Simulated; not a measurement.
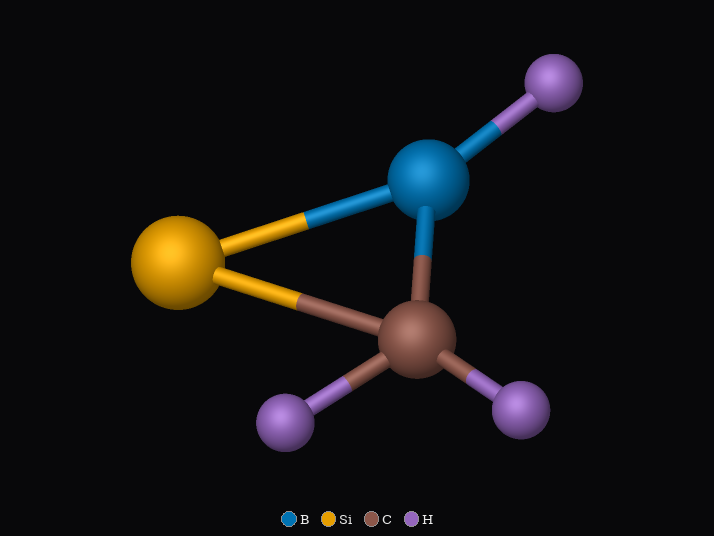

The geometry was computed by an optimisation with PBE0-D4/def2-TZVP. No frequency run is at hand to confirm it as a minimum. Level of theory: RKS PBE0-D4/def2-TZVPP.

Q: Give the HOMO energy (Kohn–Sham orbital) at this level.

A: −6.40 eV.

Q: What is the LUMO energy (Kohn–Sham orbital)?

A: −2.06 eV.

The PBE0-D4/def2-TZVPP run behind this (6 atoms in its input) took 1.6 s of wall time on 2 threads of Arm Neoverse V2. The host was shared with other jobs. The program was a development build.
